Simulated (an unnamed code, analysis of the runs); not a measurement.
# Scatterers in a linear C chain, part 3 of 5

Aim: how strongly do single defects scatter electrons in this chain?

unnamed code; DFT PBE, plane waves, PAW; relaxation of a chain's period (the session's first sound run).

So far, transmission at the energy nearest the Fermi level, one spin: step 4 (the open system, 16 atoms, defect one atom moved sideways …) 1.65.

### 6. Relaxation of the scattering region, 18 atoms, defect HH set into the chain

This step: DFT PBE, plane waves, PAW; relaxation of a junction in a chain, ends held (unnamed code).

System of this step: linear C chain, HH set into the chain. The cell holds 18 atoms: 16 C and 2 H. Its edges and angles: a = 7.500 Å, b = 7.500 Å, c = 21.990 Å, α = 90.0°, β = 90.0°, γ = 90.0°. Regions: held atoms, 7 atoms (7 C); free atoms, 11 atoms (9 C and 2 H). Vacuum lies along a and b. The structure's axis is c.

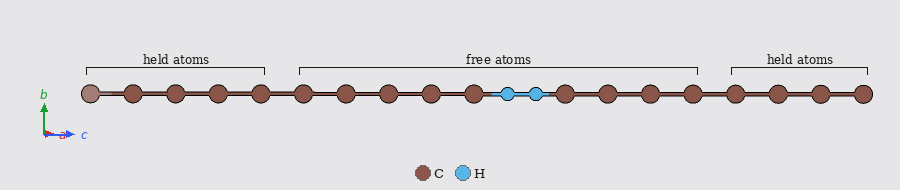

The cell of this step (carbon brown, hydrogen blue). Some periodic images of atoms are drawn too.

11 atoms at the defect are free to relax, while 7 stay where the perfect chain has them, so that the ends still repeat as a lead.

input.yaml

```yaml
crystal:
  lattice:
    - [7.5, 0.0, 0.0]
    - [0.0, 7.5, 0.0]
    - [0.0, 0.0, 21.9896488107]
  atoms:
    - { symbol: C, position: [0.5, 0.5, 0.0] }
    - { symbol: C, position: [0.5, 0.5, 0.058323603] }
    - { symbol: C, position: [0.5, 0.5, 0.116647206] }
    - { symbol: C, position: [0.5, 0.5, 0.174970809] }
    - { symbol: C, position: [0.5, 0.5, 0.233294413] }
    - { symbol: C, position: [0.5, 0.5, 0.291618016] }
    - { symbol: C, position: [0.5, 0.5, 0.349941619] }
    - { symbol: C, position: [0.5, 0.5, 0.408265222] }
    - { symbol: C, position: [0.5, 0.5, 0.466588825] }
    - { symbol: C, position: [0.5, 0.5, 0.591734778] }
    - { symbol: C, position: [0.5, 0.5, 0.650058381] }
    - { symbol: C, position: [0.5, 0.5, 0.708381984] }
    - { symbol: C, position: [0.5, 0.5, 0.766705587] }
    - { symbol: C, position: [0.5, 0.5, 0.825029191] }
    - { symbol: C, position: [0.5, 0.5, 0.883352794] }
    - { symbol: C, position: [0.5, 0.5, 0.941676397] }
    - { symbol: H, position: [0.5, 0.5, 0.512815121] }
    - { symbol: H, position: [0.5, 0.5, 0.551469671] }
kpoints:
  mp_grid: { grid: [1, 1, 3] }
scf:
  occupations: { method: fermi_dirac, width: 0.05 }
hamiltonian:
  xc: pbe
relax:
  constraints: [{ sites: [0, 1, 2, 3, 13, 14, 15] }]
  f_tol: 0.03
  max_steps: 40
```

Command:

```
dft run input.yaml --threads 4 --pin off --max-ram 8192MiB --backend cpu --events-out ev --progress --plain --runs-dir out
```

Numbers of over 12 decimals in the logs are rounded to 6 here.

Log:

```text
[...]
Crystal: 18 atoms, lattice volume = 1236.918 Å³
Basis set: ecut = 420 eV, 24209 PW (Γ), exchange–correlation on 108×108×300 points (8 copies of the dense FFT grid, shifted against one another)
Bands: 51, of which v1, the nominal top of the filled ones, is band 33 counted from 1 (32 counted from 0)
Symmetry: 8 space group operations
[...]
k-points: 2 of 3 (time reversal used)
[...]
SCF iter   1: F=—  HF=-4026.674572 eV  |F-HF|=—  |Δ(HF+E_count)|=         —  Δρ=4.71e-3  dr2=4.20e-1  ethr=1.77e-3  ⟨swp⟩=13.0  Hψ=695  notcnv=0  defer=9
[...]
SCF iter   9: F=-4026.627054 eV  HF=-4026.627055 eV  |F-HF|=1.07e-6  |Δ(HF+E_count)|=   3.70e-5  Δρ=2.32e-5  dr2=5.99e-6  ethr=3.41e-8  ⟨swp⟩=5.0  Hψ=316  notcnv=0
SCF 1 converged in 9 iterations: F = -4026.627054 eV  dr2 = 5.99e-6
[...]
relax step   1: F+E_penalty+E_count = -4026.62705381 eV  Δ(F+E_penalty+E_count) = +0.000e0 eV  max|allowed force component| = 1.728e1 eV/Å  Δτ_max = 0.0000 Å  (9 SCF iters, dr2 threshold 2.25e-5 eV, accepted)
[...]
SCF iter   9: F=-4028.644942 eV  HF=-4028.644947 eV  |F-HF|=4.59e-6  |Δ(HF+E_count)|=   9.20e-6  Δρ=4.24e-5  dr2=1.83e-5  ethr=1.52e-7  ⟨swp⟩=3.0  Hψ=313  notcnv=0
SCF 2 converged in 9 iterations: F = -4028.644942 eV  dr2 = 1.83e-5
[...]
relax step   2: F+E_penalty+E_count = -4028.64494248 eV  Δ(F+E_penalty+E_count) = -2.018e0 eV  max|allowed force component| = 1.831e0 eV/Å  Δτ_max = 0.1721 Å  (9 SCF iters, dr2 threshold 1.00e-4 eV, accepted)
SCF iter   1: F=—  HF=-4028.729177 eV  |F-HF|=—  |Δ(HF+E_count)|=         —  Δρ=3.46e-3  dr2=1.35e-1  ethr=8.19e-4  ⟨swp⟩=3.0  Hψ=220  notcnv=0  defer=19
[...]
SCF iter   7: F=-4028.679321 eV  HF=-4028.679326 eV  |F-HF|=5.17e-6  |Δ(HF+E_count)|=   6.83e-5  Δρ=6.50e-5  dr2=2.62e-5  ethr=1.52e-7  ⟨swp⟩=3.0  Hψ=325  notcnv=0
SCF 3 converged in 7 iterations: F = -4028.679321 eV  dr2 = 2.62e-5
[...]
relax step   3: F+E_penalty+E_count = -4028.67932131 eV  Δ(F+E_penalty+E_count) = -3.438e-2 eV  max|allowed force component| = 1.854e0 eV/Å  Δτ_max = 0.0312 Å  (7 SCF iters, dr2 threshold 1.00e-4 eV, accepted)
[...]
relax step   4: F+E_penalty+E_count = -4028.72261814 eV  Δ(F+E_penalty+E_count) = -4.330e-2 eV  max|allowed force component| = 3.509e-1 eV/Å  Δτ_max = 0.0219 Å  (7 SCF iters, dr2 threshold 1.00e-4 eV, accepted)
[...]
relax step   5: F+E_penalty+E_count = -4028.72337994 eV  Δ(F+E_penalty+E_count) = -7.618e-4 eV  max|allowed force component| = 3.965e-2 eV/Å  Δτ_max = 0.0038 Å  (7 SCF iters, dr2 threshold 7.70e-6 eV, accepted)
SCF iter   1: F=—  HF=-4028.723721 eV  |F-HF|=—  |Δ(HF+E_count)|=         —  Δρ=3.62e-5  dr2=1.54e-5  ethr=4.16e-7  ⟨swp⟩=2.0  Hψ=151  notcnv=0  defer=19
[...]
SCF iter   6: F=-4028.723402 eV  HF=-4028.723402 eV  |F-HF|=1.57e-8  |Δ(HF+E_count)|=   7.77e-8  Δρ=2.31e-6  dr2=4.31e-8  ethr=1.52e-10  ⟨swp⟩=3.0  Hψ=328  notcnv=0
SCF 6 converged in 6 iterations: F = -4028.723402 eV  dr2 = 4.31e-8
relax step   6: F+E_penalty+E_count = -4028.72340237 eV  Δ(F+E_penalty+E_count) = -2.243e-5 eV  max|allowed force component| = 6.126e-3 eV/Å  Δτ_max = 0.0009 Å  (6 SCF iters, accepted)
SCF converged after 6 iterations
Free energy (F): -4028.723402 eV
[...]
Internal energy: -4028.723395 eV  (E = F + TS)
E sigma→0 (E₀):  -4028.723399 eV
Entropy (-TS):   -0.000007 eV (-0.000 meV/atom)
Fermi energy:    -3.712496 eV
[...]
--- Forces (eV/Å), atoms counted from 1 ---
  atom   1  C      0.00000000     0.00000000    -2.89022372
  atom   2  C      0.00000000     0.00000000     3.04106093
  atom   3  C     -0.00000000     0.00000000    -3.53356523
  atom   4  C     -0.00000000     0.00000000    -0.98931014
  atom   5  C      0.00000000     0.00000000     0.00019799
  atom   6  C      0.00000000     0.00000000    -0.00222362
  atom   7  C     -0.00000000     0.00000000     0.00316211
  atom   8  C      0.00000000     0.00000000     0.00201901
  atom   9  C     -0.00000000     0.00000000     0.00253954
  atom  10  C     -0.00000000     0.00000000    -0.00565405
  atom  11  C      0.00000000     0.00000000     0.00105326
  atom  12  C      0.00000000     0.00000000     0.00175791
  atom  13  C      0.00000000     0.00000000    -0.00083555
  atom  14  C      0.00000000     0.00000000     4.64824861
  atom  15  C     -0.00000000     0.00000000    -3.22730053
  atom  16  C     -0.00000000     0.00000000     2.95102932
  atom  17  H     -0.00000000     0.00000000    -0.00612636
  atom  18  H      0.00000000     0.00000000     0.00417244
  max |Σ_I F_I| component: 1.94e-6 eV/Å
--- Relaxed structure (6 steps of the walk, 6 accepted, 0 SCFs on fresh bases) ---
  F+E_penalty+E_count = -4028.72340237 eV   max|allowed force component| = 6.126e-3 eV/Å
  atoms:
    - { symbol: C, position: [0.5, 0.5, 0.0] }
    - { symbol: C, position: [0.5, 0.5, 0.058324] }
    - { symbol: C, position: [0.5, 0.5, 0.116647] }
    - { symbol: C, position: [0.5, 0.5, 0.174970809] }
    - { symbol: C, position: [0.5, 0.5, 0.230587] }
    - { symbol: C, position: [0.5, 0.5, 0.288751] }
    - { symbol: C, position: [0.5, 0.5, 0.344002] }
    - { symbol: C, position: [0.5, 0.5, 0.402857] }
    - { symbol: C, position: [0.5, 0.5, 0.457343] }
    - { symbol: C, position: [0.5, 0.5, 0.598448] }
    - { symbol: C, position: [0.5, 0.5, 0.652973] }
    - { symbol: C, position: [0.5, 0.5, 0.711747] }
    - { symbol: C, position: [0.5, 0.5, 0.767127] }
    - { symbol: C, position: [0.5, 0.5, 0.825029191] }
    - { symbol: C, position: [0.5, 0.5, 0.883353] }
    - { symbol: C, position: [0.5, 0.5, 0.941676397] }
    - { symbol: H, position: [0.5, 0.5, 0.503573] }
    - { symbol: H, position: [0.5, 0.5, 0.552220] }
```

Run time: 14 s. Hardware: 4 threads of Arm Neoverse V2, shared host; peak memory 1 GiB.

Relaxation path:

```
step  energy less that of the first step (eV)  largest force component (eV/Å)
   1                                   0.0000                         17.2801
   2                                  -2.0179                          1.8309
   3                                  -2.0523                          1.8544
   4                                  -2.0956                          0.3509
   5                                  -2.0963                          0.0397
   6                                  -2.0963                          0.0061
```

The run keeps the 8 symmetry operations that it works with, so distortions that break them were not tested.

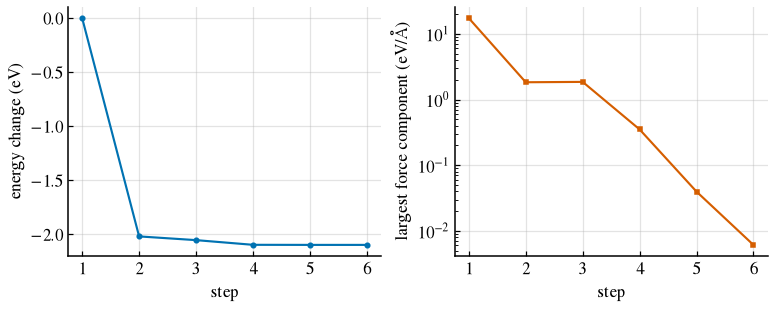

Energy and largest force along the relaxation.

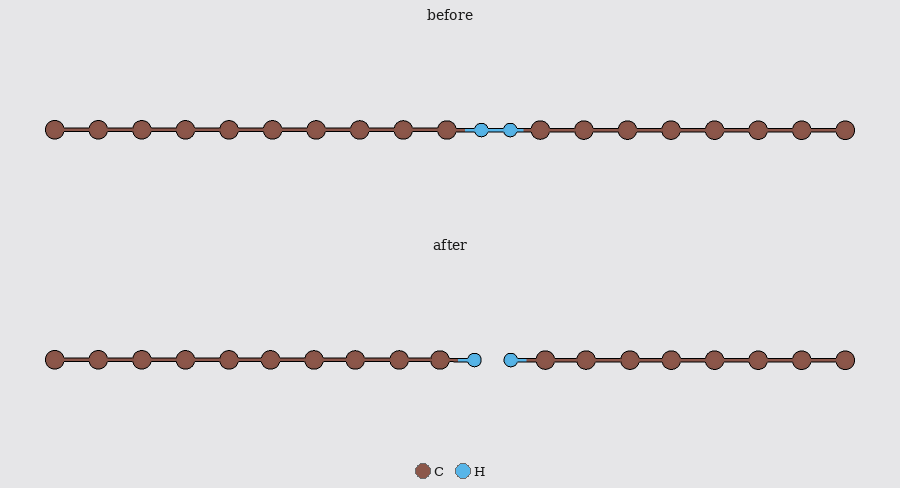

Before and after, at one scale.

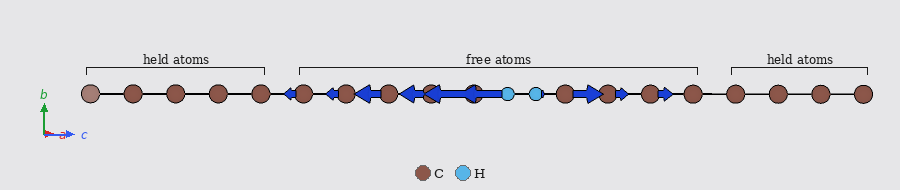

Displacements in the relaxation, exaggerated; the longest in the cell stands for 0.20 Å. Some periodic images of atoms are drawn too.

The atoms that moved most (Å):

```
atom     dx     dy      dz  length
  C9  0.000  0.000  -0.203   0.203
 H17  0.000  0.000  -0.203   0.203
 C10  0.000  0.000   0.148   0.148
  C7  0.000  0.000  -0.131   0.131
  C8  0.000  0.000  -0.119   0.119
 C12  0.000  0.000   0.074   0.074
 C11  0.000  0.000   0.064   0.064
  C6  0.000  0.000  -0.063   0.063
```

The largest force component on a free atom ends at 0.006 eV/Å, under the limit of 0.03. The first H ends nearest to C at 1.02 Å.

### 7. Transmission, 18 atoms, defect HH set into the chain

This step: DFT PBE, plane waves, PAW; transmission of a junction in a chain (unnamed code).

The transmission is computed for this geometry in the same way.

input.yaml

```yaml
crystal:
  lattice:
    - [7.5, 0.0, 0.0]
    - [0.0, 7.5, 0.0]
    - [0.0, 0.0, 21.9896488107]
  atoms:
    - { symbol: C, position: [0.5, 0.5, 0.0] }
    - { symbol: C, position: [0.5, 0.5, 0.058323603] }
    - { symbol: C, position: [0.5, 0.5, 0.116647206] }
    - { symbol: C, position: [0.5, 0.5, 0.174970809] }
    - { symbol: C, position: [0.5, 0.5, 0.2305874867] }
    - { symbol: C, position: [0.5, 0.5, 0.2887508786] }
    - { symbol: C, position: [0.5, 0.5, 0.3440019934] }
    - { symbol: C, position: [0.5, 0.5, 0.4028567303] }
    - { symbol: C, position: [0.5, 0.5, 0.4573431233] }
    - { symbol: C, position: [0.5, 0.5, 0.5984477871] }
    - { symbol: C, position: [0.5, 0.5, 0.6529730365] }
    - { symbol: C, position: [0.5, 0.5, 0.7117467969] }
    - { symbol: C, position: [0.5, 0.5, 0.7671267381] }
    - { symbol: C, position: [0.5, 0.5, 0.825029191] }
    - { symbol: C, position: [0.5, 0.5, 0.883352794] }
    - { symbol: C, position: [0.5, 0.5, 0.941676397] }
    - { symbol: H, position: [0.5, 0.5, 0.5035733189] }
    - { symbol: H, position: [0.5, 0.5, 0.5522204041] }
kpoints:
  mp_grid: { grid: [1, 1, 6] }
scf:
  occupations: { method: fermi_dirac, width: 0.05 }
hamiltonian:
  xc: pbe
output:
  transmission:
    e_range: [-2, 2]
    de: 0.035
    kmesh: [1, 1]
    reduced_basis: true
    leads: [[15, 0]]
  dos: { projected: true, e_range: [-4, 3] }
  write_potential: true
  write_density: true
  volumetric_format: npy
```

Log:

```text
[...]
Crystal: 18 atoms, lattice volume = 1236.918 Å³
Basis set: ecut = 420 eV, 24209 PW (Γ)
Bands: 51, of which v1, the nominal top of the filled ones, is band 33 counted from 1 (32 counted from 0)
Symmetry: 8 space group operations
[...]
k-points: 4 of 6 (time reversal used)
[...]
SCF iter   1: F=—  HF=-4028.765120 eV  |F-HF|=—  |Δ(HF+E_count)|=         —  Δρ=4.46e-3  dr2=2.72e-1  ethr=1.77e-3  ⟨swp⟩=12.8  Hψ=1418  notcnv=0  defer=20
[...]
SCF iter  13: F=-4028.723131 eV  HF=-4028.723131 eV  |F-HF|=2.47e-8  |Δ(HF+E_count)|=   5.90e-8  Δρ=1.20e-6  dr2=4.47e-8  ethr=1.52e-10  ⟨swp⟩=22.5  Hψ=1186  notcnv=0
SCF 1 converged in 13 iterations: F = -4028.723131 eV  dr2 = 4.47e-8
[...]
transmission: 28 of 168 steps passed
transmission: 56 of 168 steps passed
[...]
transmission: 168 of 168 steps passed
[...]
SCF converged after 13 iterations
Free energy (F): -4028.723131 eV
[...]
Internal energy: -4028.723124 eV  (E = F + TS)
E sigma→0 (E₀):  -4028.723128 eV
Entropy (-TS):   -0.000007 eV (-0.000 meV/atom)
Fermi energy:    -3.711629 eV
[...]
--- Band table (eV) ---
  k-point 0: bands = [... 29 lower, -5.6212, -5.6212, -4.3568, -4.3568, -3.0764, -3.0764, -1.4250, -1.4250, ... 14 higher]
  k-point 1: bands = [... 29 lower, -5.6024, -5.6024, -4.3796, -4.3796, -3.0445, -3.0445, -1.4867, -1.4867, ... 14 higher]
  k-point 2: bands = [... 29 lower, -5.5649, -5.5649, -4.4246, -4.4246, -2.9792, -2.9792, -1.5996, -1.5996, ... 14 higher]
  k-point 3: bands = [... 29 lower, -5.5460, -5.5460, -4.4469, -4.4469, -2.9453, -2.9453, -1.6531, -1.6531, ... 14 higher]
--- Transmission ---
  basis      : 497 plane waves across, 28 finite elements along
  points     : 1, standing for a mesh of 1 x 1
[...]
filled         : 40.7 meV under the level at which it is neutral
    channels       : 2.000000e0 a spin
[...]
junction   : crystal 0 to crystal 0, -0.11 to 20.60 Å
    transmission   : 2.822887e-2 a spin
[...]
conductance    : 3.8965e12 S/m² at 300 K (3.8974e12 on every other energy)
[...]
resistance     : 2.5301e-1 Ω µm² beyond half of each lead's own
```

It took 20 s on 4 threads; peak memory 1.3 GiB.

Numbers from this step:

| Property | Result |
| --- | --- |
| transmission at the energy nearest the Fermi level, one spin | 0.02823 |
| step of the lead's Hamiltonian | 5.7 meV |
| conductance of the junction | 0.02829 G₀ |

Transmission, one spin against energy, zero at the Fermi level:

```
energy (eV)  transmission, one spin
     -2.000                  0.0271
     -1.510                  0.0236
     -0.985                  0.0229
     -0.495                  0.0246
     -0.005                  0.0282
      0.485                  0.0344
      1.010                  0.0468
      1.500                  0.0690
```

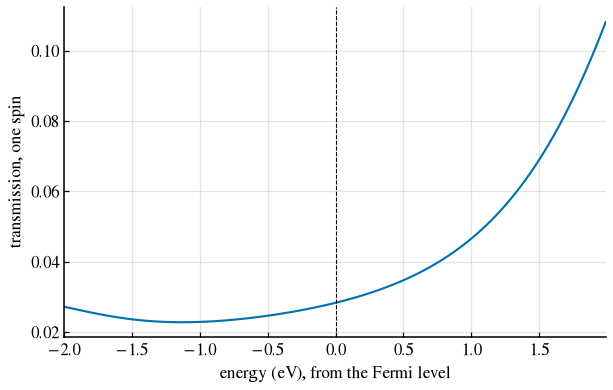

Transmission, one spin against energy.

The open channels of the lead, one spin stays at 2 for energy from -2 to 1.99 eV.

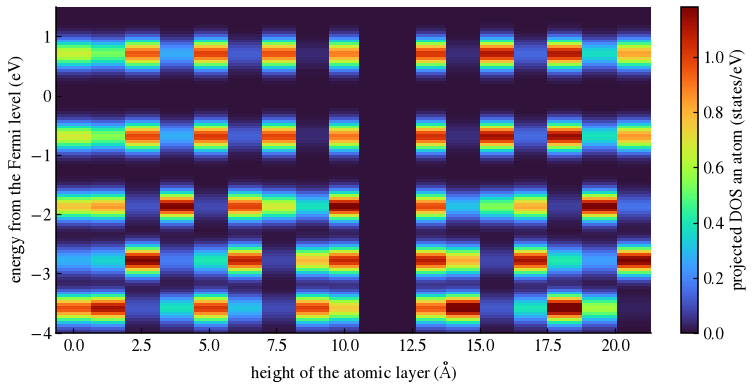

Projected DOS an atom over height of the atomic layer and energy from the Fermi level.  broadened by a Gaussian of 0.15 eV, since few k-points sample the long cell.

The conductance is 0.0283 G₀, with 2 channels a spin open in the lead. The lead's Hamiltonian steps by 5.7 meV, which the program lets pass, though it counts in the error estimate.

### 8. Landauer integrals, 18 atoms

This step: Landauer integrals over the computed T(E), interpolated linearly between its energies (analysis of the runs above).

This step gave:

- conductance at 300 K, interpolated from T(E): 0.02829 G₀
- thermopower at 300 K: -2.474 μV/K
- Lorenz number over L0: 1.000

T(E) held rigid; rough near sharp steps of T(E). Table of conductance at 300 K by shift of the leads' level:

```
shift of the leads' level (eV)  conductance at 300 K (G₀)
                          -1.6                     0.0241
                          -1.4                     0.0232
                          -1.2                     0.0228
                          -1.0                     0.0228
                          -0.8                     0.0233
                          -0.6                     0.0241
                          -0.4                     0.0252
                          -0.2                     0.0266
                           0.0                     0.0283
                           0.2                     0.0304
                           0.4                     0.0331
                           0.6                     0.0365
                           0.8                     0.0409
                           1.0                     0.0466
                           1.2                     0.0539
                           1.4                     0.0634
                           1.6                     0.0754
```

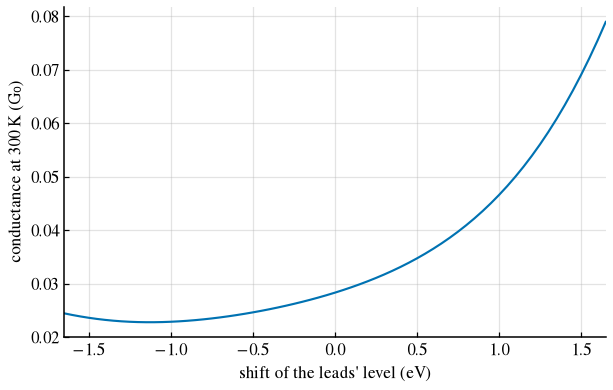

Conductance at 300 K against shift of the leads' level.

T(E) held rigid; rough near sharp steps of T(E). Thermopower at 300 K against shift of the leads' level:

```
shift of the leads' level (eV)  thermopower at 300 K (μV/K)
                         -1.50                         1.43
                         -1.25                        0.458
                         -1.00                       -0.427
                         -0.75                        -1.11
                         -0.50                        -1.62
                         -0.25                        -2.05
                          0.00                        -2.47
                          0.25                        -2.98
                          0.50                        -3.59
                          0.75                        -4.30
                          1.00                        -5.06
                          1.25                        -5.79
                          1.50                        -6.40
```

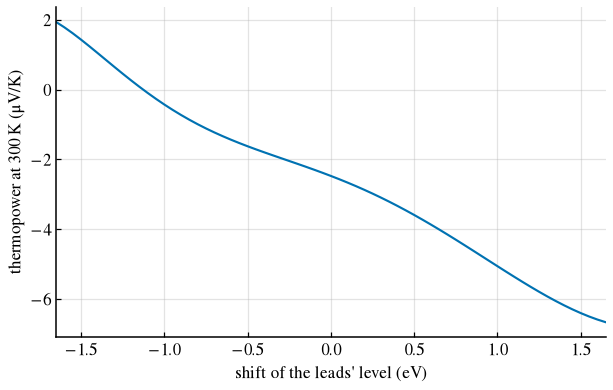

Thermopower at 300 K against shift of the leads' level.

The two levels move by half the bias each and T(E) is held rigid. The current from the zero-bias T(E) by bias:

```
bias (V)  current from the zero-bias T(E) (μA)
   0.000                                     0
   0.100                                 0.219
   0.200                                 0.439
   0.300                                 0.658
   0.400                                 0.879
   0.500                                  1.10
   0.600                                  1.32
   0.700                                  1.55
   0.800                                  1.77
   0.900                                  2.00
   1.000                                  2.23
   1.100                                  2.46
   1.200                                  2.69
   1.300                                  2.93
   1.400                                  3.17
   1.500                                  3.41
   1.600                                  3.66
   1.700                                  3.91
   1.800                                  4.16
   1.900                                  4.42
   2.000                                  4.69
```

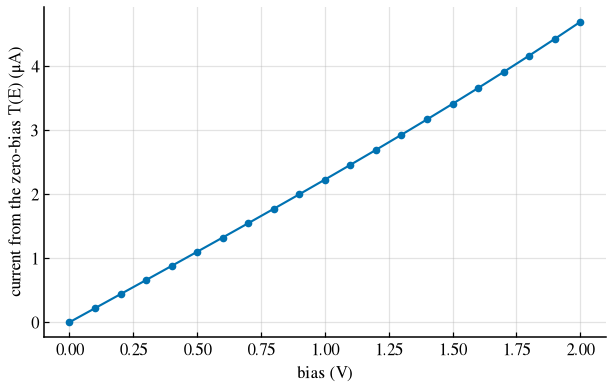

Current from the zero-bias T(E) against bias.

The thermopower is -2.47 μV/K. The Lorenz ratio is 1.00, where the Wiedemann-Franz law gives 1. Moving the level by up to 0.1 eV either way gives -2.7 to -2.3 μV/K.

[end of part 3 of 5]

[Logs are printed without paths, hosts, clocks, repeated set-up lines and the standing remarks that a program may print on its own settings, such as how far it seeks lower states.]

[Hosts, paths, dates, database ids (printed as entryN), source tags and the programs' standing remarks are cut or masked in the printed files.]
